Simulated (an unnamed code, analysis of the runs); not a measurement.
# Conductance against length: trans-(CH=CH)1 chain with isocyanide ends, between Au (111) faces with adatoms, and longer members, part 6 of 6

Wanted: G and thermopower along the series, and a fit against length.

unnamed code; DFT PBE, plane waves, PAW; relaxation of a junction, electrodes held but for their tips (the session's first sound run).

So far, conductance of the junction (G₀): step 3 (the open system, 82 atoms, molecule oligoene 1, isocyanide …) 0.107; step 6 (86 atoms, molecule oligoene 2, isocyanide ends, units 2) 0.0985; step 9 (90 atoms, molecule oligoene 3, isocyanide ends, units 3) 0.100; step 12 (94 atoms, molecule oligoene 4, isocyanide ends, units 4) 0.0831.

### Step 13. The series together (continued)

The runs together. The transmission by energy, zero at the Fermi level:

```
energy (eV)  oligoene 1, isocyanide ends, 1  oligoene 2, isocyanide ends, 2  oligoene 3, isocyanide ends, 3  oligoene 4, isocyanide ends, 4
     -0.595                         0.00709                         0.00534                         0.00438                         0.00366
     -0.385                          0.0137                          0.0102                         0.00805                         0.00617
     -0.210                          0.0283                          0.0219                          0.0178                          0.0133
      0.000                          0.0979                          0.0872                          0.0838                          0.0666
      0.210                           0.671                           0.841                           0.965                           0.896
      0.245                           0.863                           0.969                           0.781                           0.585
      0.280                           0.943                           0.888                           0.565                           0.388
      0.385                           0.611                           0.328                           0.164                           0.107
      0.595                           0.150                          0.0900                          0.0570                          0.0419
```

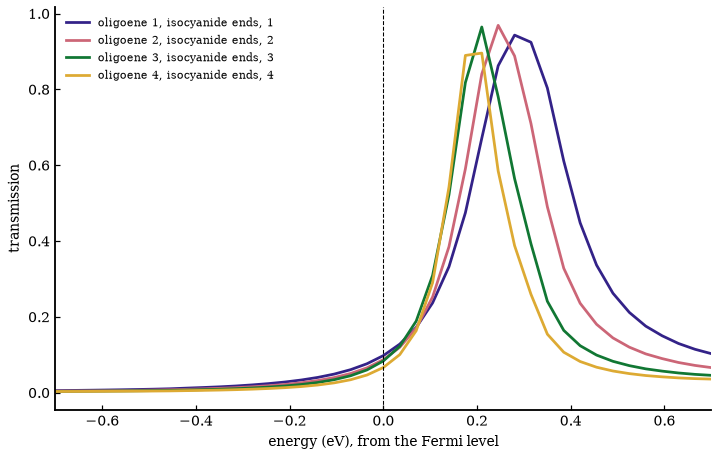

Transmission against energy.

### Step 14. Conductance and thermopower from T(E), 94 atoms

This step: Landauer integrals over the computed T(E), interpolated linearly between its energies (analysis of the runs above).

The thermopower is -102 μV/K. The Lorenz ratio is 1.35, where the Wiedemann-Franz law gives 1. These values rest on a semilocal level alignment and on the mesh across the current. Moving the level by up to 0.1 eV either way gives -109 to -67 μV/K.

### Step 15. The trend

This step: exponential fit of the conductance against length (analysis of the runs above).

A straight line through the logarithm tests for exponential decay.

The conductance at 300 K, interpolated from T(E) by repeat units:

```
repeat units (unit)  conductance at 300 K, interpolated from T(E) (G₀)
               1.00                                              0.107
               2.00                                             0.0996
               3.00                                              0.102
               4.00                                             0.0848
```

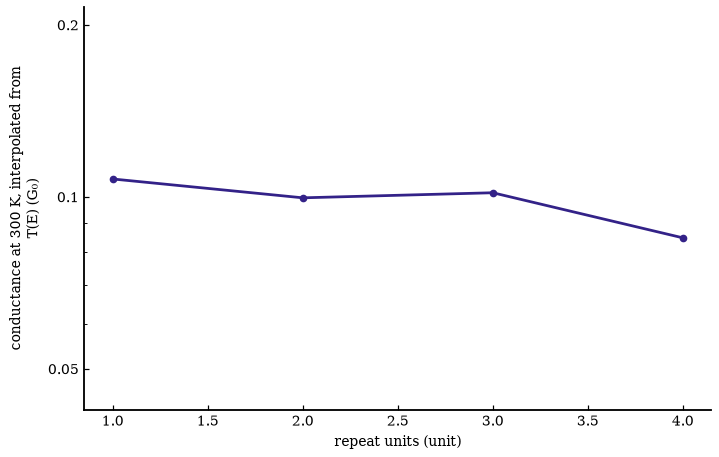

Conductance at 300 K, interpolated from T(E), plotted against repeat units.

Least-squares line through the logarithm of the conductance at 300 K, interpolated from T(E) (ln values against repeat units). The fit:

```
   slope  intercept  r.m.s. residual  points
-0.06925     -2.149           0.0425       4
```

By hand, from the ends of the series: β = ln(0.107 / 0.0848) / (4 − 1) = 0.08 a unit.

### Step 16. The decay a length

The same fit against the distance of the apex atoms as built gives a decay per Å, which compares across series.

Conductance at 300 K, interpolated from T(E) against distance of the apex atoms as built:

```
distance of the apex atoms as built (Å)  conductance at 300 K, interpolated from T(E) (G₀)
                                  10.08                                              0.107
                                  12.38                                             0.0996
                                  14.71                                              0.102
                                  17.08                                             0.0848
```

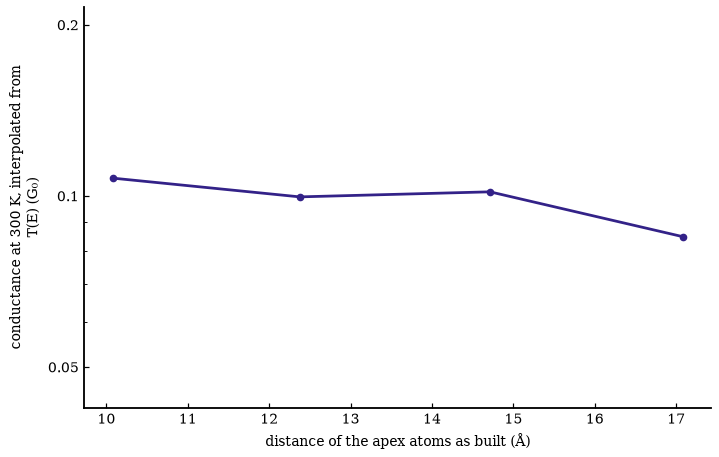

Conductance at 300 K, interpolated from T(E), plotted against distance of the apex atoms as built.

Least-squares line through the logarithm of the conductance at 300 K, interpolated from T(E) (ln values against distance of the apex atoms as built). The fit:

```
   slope  intercept  r.m.s. residual  points
-0.02973     -1.919          0.04219       4
```

The line has a slope of -0.0297 per Å in ln G, and the 4 points scatter about it by 0.042.

### Step 17. The trend of the thermopower

This step: linear fit of the thermopower against length (analysis of the runs above).

In tunnelling off resonance the thermopower changes about linearly with length; a straight line tests that.

The thermopower at 300 K by repeat units:

```
repeat units (unit)  thermopower at 300 K (μV/K)
               1.00                        -59.9
               2.00                        -72.6
               3.00                        -89.2
               4.00                         -102
```

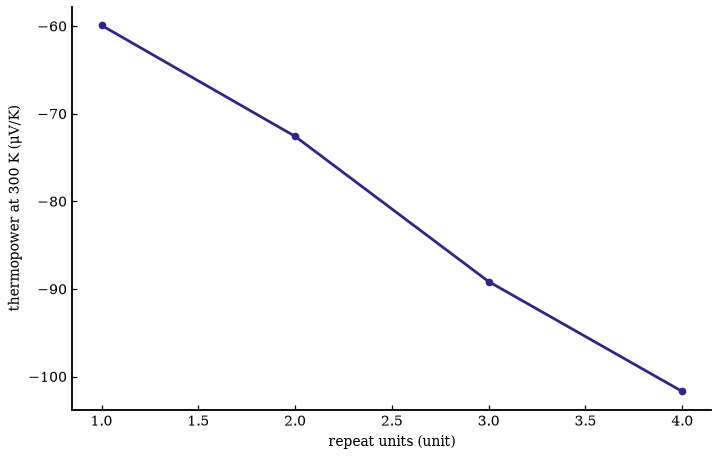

Thermopower at 300 K, plotted against repeat units.

Least-squares line through the thermopower at 300 K (values against repeat units). The fit:

```
 slope  intercept  r.m.s. residual  points
-14.21     -45.32           0.8852       4
```

The line has a slope of -14.2 μV/K a repeat unit, and the 4 points scatter about it by 0.89 μV/K.

### Step 18. What came out

| Quantity | Value |
| --- | --- |
| conductance, trans-(CH=CH)1 chain with isocyanide ends | 0.107 G₀ |
| thermopower, trans-(CH=CH)1 chain with isocyanide ends | -59.9 μV/K |
| conductance, trans-(CH=CH)2 chain with isocyanide ends | 0.0985 G₀ |
| thermopower, trans-(CH=CH)2 chain with isocyanide ends | -72.6 μV/K |
| conductance, trans-(CH=CH)3 chain with isocyanide ends | 0.100 G₀ |
| thermopower, trans-(CH=CH)3 chain with isocyanide ends | -89.2 μV/K |
| conductance, trans-(CH=CH)4 chain with isocyanide ends | 0.0831 G₀ (one error term of 54 %, so a rough value at best) |
| thermopower, trans-(CH=CH)4 chain with isocyanide ends | -102 μV/K (rough, as the conductance is) |
| decay constant a repeat unit | 0.07 |
| decay constant a length | 0.030 per Å |

In words: The fitted decay constant is 0.069 a repeat unit, or 0.030 per Å. The conductance changes little with length though it is well under one channel: a longer conjugated bridge brings its frontier level nearer to the Fermi level, which can offset the longer path. A plain interpolation of the computed T(E) gives 0.0848 G₀ for that run; the program's 0.0831 G₀ comes from its own average, which also places band edges between the computed energies. Semilocal functionals put a molecule's frontier levels too near the Fermi level, so conductances off resonance usually come out too high. The mesh of 4 × 4 points across the current is coarse: where the lead's channel count steps, T(E) can show bumps that belong to the mesh. Transport is coherent and elastic here: the atoms are frozen, so scattering by vibrations plays no part. Spin-orbit coupling is left out, which matters for the bands of heavy atoms. One term of the program's error estimate for a conductance, of a junction or of the perfect wire, reaches 54 % in this session.

Measured cost of this study's runs, whether or not they are used above (unnamed code, SCF, transmission and DOS, PBE, k-mesh 4×4×1, cutoff 420 eV), all on 1 × NVIDIA GB200 (shared by up to 2 runs) with 16 threads of Arm Neoverse V2, shared host:

| formula | atoms | wall time |
| --- | --- | --- |
| HAu37C2N | 82 | 7.3 min |
| H2Au37C3N | 86 | 3.2 min |
| H3Au37C4N | 90 | 7.2 min |
| H4Au37C5N | 94 | 3.4 min |

[Logs are printed without paths, hosts, clocks, repeated set-up lines and the standing remarks that a program may print on its own settings, such as how far it seeks lower states.]

[Hosts, paths, dates, database ids (printed as entryN), source tags and the programs' standing remarks are cut or masked in the printed files.]
